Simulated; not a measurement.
# A hypothetical structure for CuPb2SO2, part 2 of 2

Starting from a made-up structure for CuPb2SO2, the aim is the relaxed cell, its shortest contacts and, where a second run follows, its electronic structure.

DFT, PBE, plane-wave PAW, files of the set soft_1, scalar-relativistic, ferromagnetic start, cell and ions relaxed at zero pressure; PAW set soft_1 (the session's first sound run).

So far: Starting point; Relaxation of the guess. The relaxed cell has a = 3.932, c = 6.843 Å (conventional setting).

### 3. Bands of the relaxed cell

With the geometry fixed, one more self-consistent run, with a narrower smearing and the mesh shown in its input, gives the bands, and its pressure, and its forces where symmetry allows any, show how far the geometry depends on these settings.

This step: DFT, PBE, plane-wave PAW, files of the set soft_1, scalar-relativistic, no spin, bands and density of states at the relaxed cell; PAW set soft_1.

Input file input.yaml:

```yaml
crystal:
  lattice:
    - [3.932348803, 0.0, 0.0]
    - [0.0, 3.932348803, 0.0]
    - [0.0, 0.0, 6.8425461031]
  atoms:
    - { symbol: Pb, position: [0.5, 0.5, 0.2443408592] }
    - { symbol: Pb, position: [0.5, 0.5, 0.7556591408] }
    - { symbol: Cu, position: [0.0, 0.0, 0.5] }
    - { symbol: S, position: [0.0, 0.0, 0.0] }
    - { symbol: O, position: [0.5, 0.0, 0.5] }
    - { symbol: O, position: [0.0, 0.5, 0.5] }
kpoints:
  mp_grid: { grid: [8, 8, 6] }
  band_path:
    path:
      - [[0.0, 0.0, 0.0], [0.0, 0.5, 0.0], [0.5, 0.5, 0.0], [0.0, 0.0, 0.0], [0.0, 0.0, 0.5], [0.0, 0.5, 0.5], [0.5, 0.5, 0.5], [0.0, 0.0, 0.5]]
      - [[0.0, 0.5, 0.0], [0.0, 0.5, 0.5]]
      - [[0.5, 0.5, 0.0], [0.5, 0.5, 0.5]]
    npoints: 8
scf:
  occupations: { method: fermi_dirac, width: 0.03 }
  n_extra_bands: 10
hamiltonian:
  xc: pbe
  pseudopotentials: { kind: paw, paw: { folder: soft_1 } }
output:
  forces: true
  stress: true
  write_bands: true
  dos: { projected: true }
  write_density: true
  write_potential: true
  elf: true
  volumetric_format: npy
```

The run is started by

```console
dft run input.yaml --threads 4 --pin off --max-ram 10240MiB --backend cpu --events-out ev --progress --plain --runs-dir out
```

Numbers of over 12 decimals in the logs are rounded to 6 here.

The program printed:

```text
[...]
Crystal: 6 atoms, lattice volume = 105.809 Å³
Basis set: ecut = 420 eV, 2103 PW (Γ), exchange–correlation on 54×54×96 points (8 copies of the dense FFT grid, shifted against one another)
Bands: 43, of which v1, the nominal top of the filled ones, is band 33 counted from 1 (32 counted from 0)
Symmetry: 16 space group operations
[...]
k-points: 60 of 384
[...]
SCF iter   1: F=—  HF=-32479.766384 eV  |F-HF|=—  |Δ(HF+E_count)|=         —  Δρ=5.41e-2  dr2=6.42e0  ethr=3.10e-3  ⟨swp⟩=8.4  Hψ=11829  notcnv=0  defer=3
[...]
SCF iter  12: F=-32478.610330 eV  HF=-32478.610330 eV  |F-HF|=1.12e-8  |Δ(HF+E_count)|=   7.71e-9  Δρ=3.41e-6  dr2=2.18e-8  ethr=1.54e-10  ⟨swp⟩=17.9  Hψ=19063  notcnv=0
SCF 1 converged in 12 iterations: F = -32478.610330 eV  dr2 = 2.18e-8
[...]
NSCF: frozen V_eff on 75 k-points
SCF converged after 12 iterations
Free energy (F): -32478.610330 eV
[...]
Internal energy: -32478.601368 eV  (E = F + TS)
E sigma→0 (E₀):  -32478.605849 eV
Entropy (-TS):   -0.008963 eV (-1.494 meV/atom)
Fermi energy:    9.572326 eV
[...]
--- Forces (eV/Å), atoms counted from 1 ---
  atom   1  Pb     0.00000000     0.00000000    -0.01174689
  atom   2  Pb     0.00000000     0.00000000     0.01174689
  atom   3  Cu    -0.00000000    -0.00000000     0.00000000
  atom   4  S     -0.00000000     0.00000000     0.00000000
  atom   5  O     -0.00000000     0.00000000     0.00000000
  atom   6  O      0.00000000     0.00000000     0.00000000
  max |Σ_I F_I| component: 7.79e-30 eV/Å
--- Stress (GPa, compression-positive) ---
       -0.024018       0.000000       0.000000
        0.000000      -0.024018       0.000000
        0.000000       0.000000       0.032018
  P = ⅓ Tr σ = -0.0053 GPa (-0.053 kbar)
--- Band table (eV; the first three rows and the last of 60) ---
  k-point 0: bands = [... 29 lower, 7.8552, 8.7754, 8.7754, 9.7075, 10.2866, 13.7297, 13.7297, 13.7589, ... 6 higher]
  k-point 1: bands = [... 29 lower, 7.8552, 8.7464, 8.7464, 9.3397, 10.9717, 13.8640, 13.8640, 13.9321, ... 6 higher]
  k-point 2: bands = [... 29 lower, 7.8552, 8.6893, 8.6893, 9.1210, 12.0879, 14.2232, 14.2232, 14.3159, ... 6 higher]
  k-point 59: bands = [... 29 lower, 8.7005, 8.7353, 9.1421, 10.7639, 10.7639, 11.4834, 11.8005, 13.9644, ... 6 higher]
```

Wall time 12 s (4 threads of Arm Neoverse V2, shared host); peak memory 0.56 GiB.

This step gave:

| Item | Value |
| --- | --- |
| free energy | -32478.6103 eV |
| energy at zero smearing | -32478.6058 eV |
| smearing term TS | 0.008963 eV |
| Fermi energy | 9.572 eV |
| pressure | -0.005339 GPa |

bands.tsv at the labelled points (eV, zero at the Fermi level; the bands that come nearest the Fermi level along the path):

```
point  band 30  band 31  band 32  band 33  band 34  band 35  band 36  band 37
    Γ    -1.72    -0.80    -0.80     0.14     0.71     4.16     4.16     4.19
    X    -0.73    -0.66    -0.28    -0.02     1.70     3.72     4.49     5.03
    M    -1.15    -1.09    -1.09     1.91     3.03     3.03     3.76     3.76
    Γ    -1.72    -0.80    -0.80     0.14     0.71     4.16     4.16     4.19
    Z    -1.72    -0.91    -0.91    -0.49     3.71     3.87     5.05     5.05
    R    -1.09    -0.27    -0.17    -0.03     2.58     3.77     4.00     4.48
    A    -0.87    -0.84    -0.43     1.19     1.19     1.91     2.23     4.39
    Z    -1.72    -0.91    -0.91    -0.49     3.71     3.87     5.05     5.05
    X    -0.73    -0.66    -0.28    -0.02     1.70     3.72     4.49     5.03
    R    -1.09    -0.27    -0.17    -0.03     2.58     3.77     4.00     4.48
    M    -1.15    -1.09    -1.09     1.91     3.03     3.03     3.76     3.76
    A    -0.87    -0.84    -0.43     1.19     1.19     1.91     2.23     4.39
```

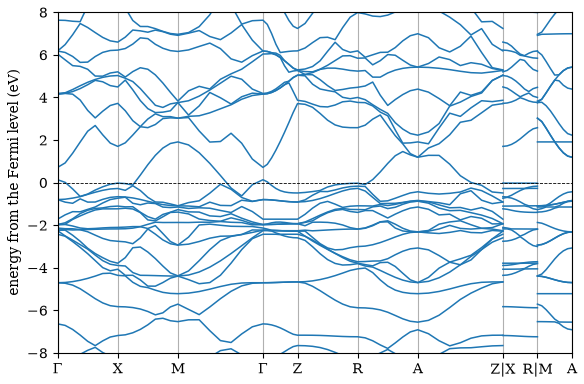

Bands along the path. 17 bands lie wholly below the window drawn.

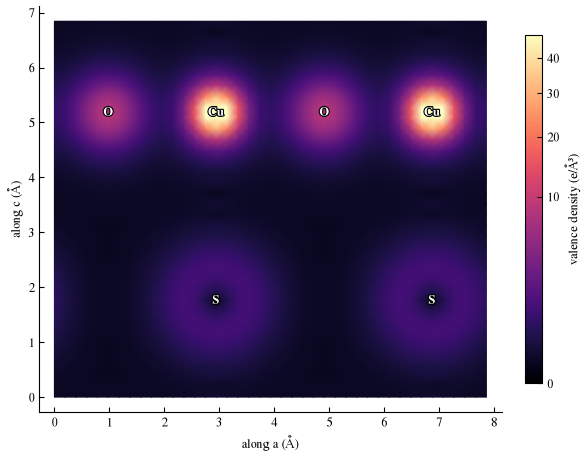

Valence density in the ac plane at fractional y = 0.000, with atoms of Cu and S and O within 0.2 Å of it. It is the smooth field of the valence electrons, not physical close to the nuclei. The map starts off the cell's origin, so that atoms lie inside it. The colour scale is stretched toward low values.

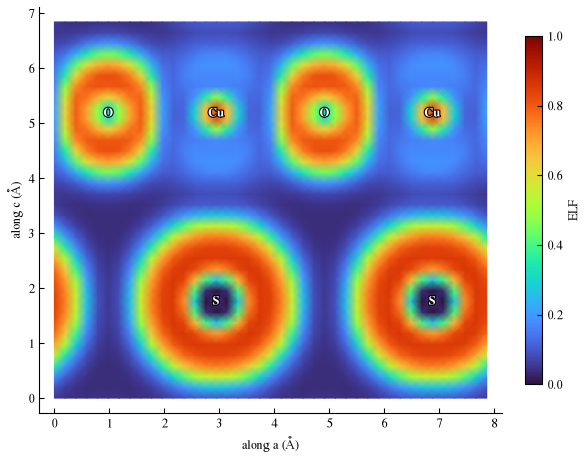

ELF in the ac plane at fractional y = 0.000, with atoms of Cu and S and O within 0.2 Å of it. It is the smooth field of the valence electrons, not physical close to the nuclei. The map starts off the cell's origin, so that atoms lie inside it.

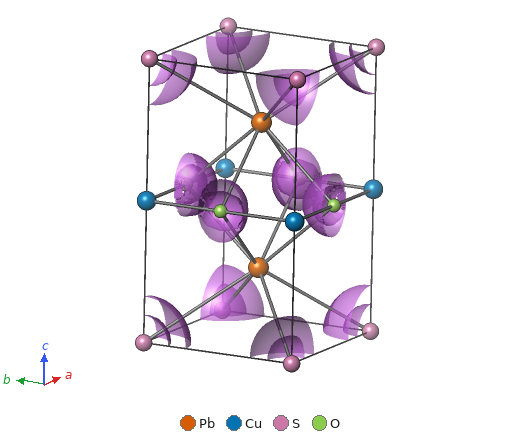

Surface of ELF = 0.79.

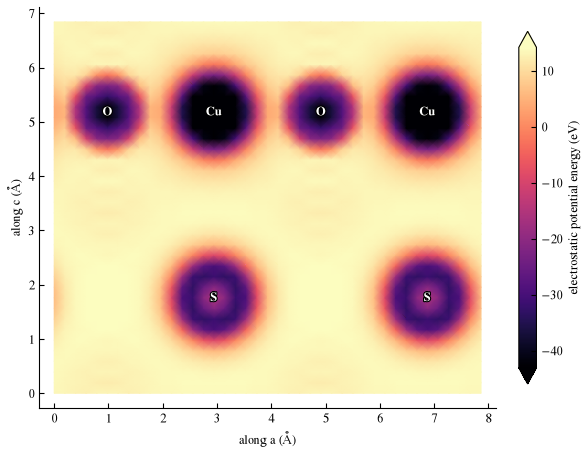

Electrostatic potential energy in the ac plane at fractional y = 0.000, with atoms of Cu and S and O within 0.2 Å of it. With pseudopotentials it is smooth inside the atoms' cores, unlike the true potential. The map starts off the cell's origin, so that atoms lie inside it.

### 4. What came out

```yaml
space_group_relaxed: P4/mmm
conventional_cell: a = 3.932, b = 3.932, c = 6.843 Å; α = 90.0°, β = 90.0°, γ = 90.0°
volume_per_atom: 17.63 Å³ (guess 20.61)
total_moment: 0.00 μB in the cell of 6 atoms
```

CuPb2SO2 relaxes to P4/mmm with a = 3.932, b = 3.932 and c = 6.843 Å. The guessed volume was 17 % too large. The space group P4/mmm was held in the relaxation, so the end point is a stationary structure within it and may be a saddle against distortions or other arrangements. The moments died out from this one start and weren't seeded again at the relaxed cell. Bands cross the Fermi level, so it is a metal or semimetal at this level. The electron count is odd, which forces that without spin polarisation or a larger cell. On the 8×8×6 mesh with the narrower smearing (relaxed on 7×7×4) the largest force component is 0.012 eV/Å and the largest stress component is 0.032 GPa, within the relaxation's thresholds of 0.015 eV/Å and 0.05 GPa. The cutoff wasn't tested. A vector of the cell changed its length by 11 %, more than the volume shows. Spin-orbit coupling is left out, which can matter for elements this heavy. No dispersion term is used, so weakly bound directions may come out too long. Nothing here tests whether the compound is stable against decomposition.

[Logs are printed without paths, hosts, clocks, repeated set-up lines and the standing remarks that a program may print on its own settings, such as how far it seeks lower states.]

[Hosts, paths, dates, database ids (printed as entryN), source tags and the programs' standing remarks are cut or masked in the printed files.]
